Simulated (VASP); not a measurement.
# Nb(100), layer by layer

A slab of 9 layers with Nb(100) faces, relaxed. Computed with PBE in VASP (a plane-wave cutoff of 320 eV and 9 × 9 × 1 k-points). The map gives each layer's density of states an atom. Energies come in steps of 0.2 eV.

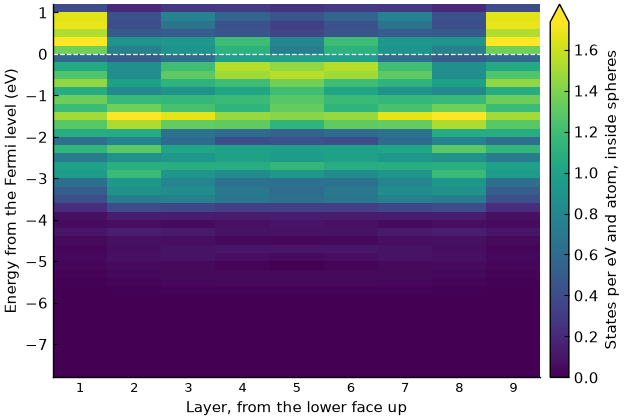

On average between 0 and 1 eV the outermost layers have 1.8 states per eV and atom, the middle layer 0.54.

The run (VASP, SCF, PBE, Nb, 9 atoms, k-mesh 9×9×1, cutoff 320 eV) took 98 s on 4 MPI ranks of Intel Xeon Platinum 8488C (Sapphire Rapids), shared host.
